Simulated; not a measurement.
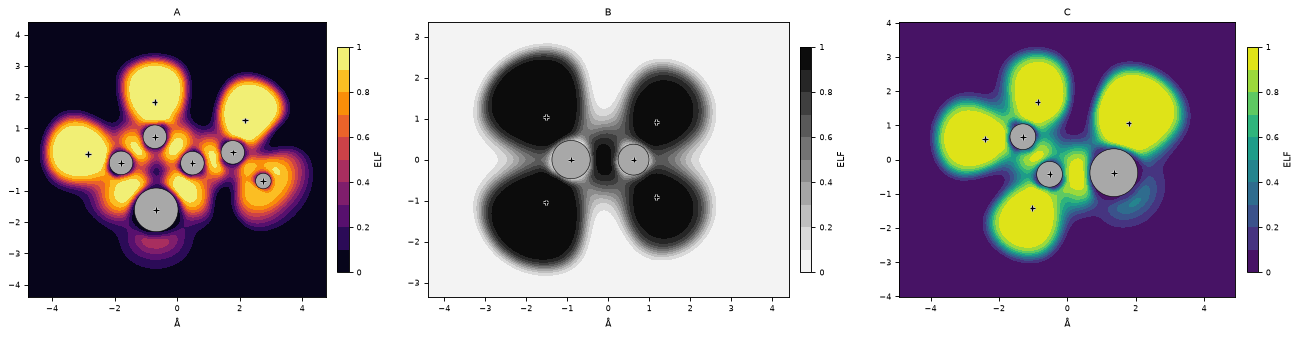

The electron localisation function of 3 systems, each on a plane through atoms (crosses mark nuclei in the plane; grey discs cover the cores).

Level of theory: isolated molecule in a Gaussian basis; Kohn-Sham density functional theory, functional PBE0.

System 1: C4H5FSi (SMILES F/C=C1/C=C[SiH2]1), the plane of atoms C2, Si6 and C4. Geometry: r2SCAN-D4/def2-SVP.

| atom | x (Å) | y (Å) | z (Å) |
| --- | --- | --- | --- |
| C | -1.3759 | -0.5165 | -0.8423 |
| C | -0.9989 | 0.5882 | -0.1924 |
| C | -0.1642 | 0.7381 | 1.0083 |
| C | -0.0763 | 2.0762 | 1.2722 |
| F | -2.1488 | -0.4654 | -1.9342 |
| Si | -1.1516 | 2.4719 | -0.2135 |
| H | -1.1107 | -1.5466 | -0.5725 |
| H | 0.2948 | -0.0886 | 1.5741 |
| H | 0.4687 | 2.5436 | 2.0947 |
| H | -0.5292 | 3.1910 | -1.3652 |
| H | -2.5090 | 3.0461 | 0.0291 |

System 2: CH7BSn, the plane of atoms H4, B2 and H5. Geometry: BLYP-D3(BJ)/def2-SVP; core potentials replace the inner electrons of Sn.

```xyz
10

C     0.5018   -0.7566   -0.6144
B     0.9771    0.5729   -0.0285
Sn   -1.6745   -0.6419   -0.0156
H     1.3538    0.6409    1.1258
H     0.8997    1.5982   -0.6781
H     0.8190   -1.7002   -0.1309
H     0.4255   -0.8622   -1.7134
H    -1.8426   -0.5461    1.7037
H    -2.3535   -2.1284   -0.5927
H    -2.4544    0.6995   -0.7810
```

System 3: C3H8Si (SMILES C=C[SiH2]C), the plane of atoms H6, C2 and H7. Geometry: PBE-D3(BJ)/def2-SVP.

```yaml
atoms:
  - { symbol: C, position_ang: [-0.7392, 1.3320, -1.8514] }
  - { symbol: C, position_ang: [-0.6217, 2.6745, -1.9006] }
  - { symbol: C, position_ang: [1.0104, -0.9137, -0.5837] }
  - { symbol: Si, position_ang: [-0.4123, 0.3040, -0.3112] }
  - { symbol: H, position_ang: [-1.0371, 0.8050, -2.7787] }
  - { symbol: H, position_ang: [-0.3301, 3.2639, -1.0133] }
  - { symbol: H, position_ang: [-0.8117, 3.2499, -2.8238] }
  - { symbol: H, position_ang: [-1.6542, -0.4718, 0.0551] }
  - { symbol: H, position_ang: [-0.0904, 1.2480, 0.8194] }
  - { symbol: H, position_ang: [1.9462, -0.3741, -0.8325] }
  - { symbol: H, position_ang: [0.7806, -1.6070, -1.4182] }
  - { symbol: H, position_ang: [1.1901, -1.5217, 0.3260] }
```

**Match each panel to its system.**

Panel A is system 1, C4H5FSi: the plane holds C, F, Si and H. C–C (1.34 Å): the ELF peaks at about 0.95 between the atoms; a multiple bond. Panel B is system 2, CH7BSn: the plane holds C, B and H. C–B (1.53 Å): the ELF peaks at about 0.95 between the atoms (localised, covalent bonding). Panel C is system 3, C3H8Si: the plane holds C, Si and H. C–C (1.35 Å): the ELF peaks at about 0.95 between the atoms: a covalent bond.

Run times: 3 timed runs behind this (inputs of 10 to 12 atoms) took 13 to 16 s of wall time each, on 2 threads of AMD EPYC (Zen 3). Launch command: `dft run input.yaml --threads 2 --pin off --max-ram 4350MiB --events-out events.jsonl --progress --plain --runs-dir runs`. The hosts were shared with other jobs. The program was a development build.
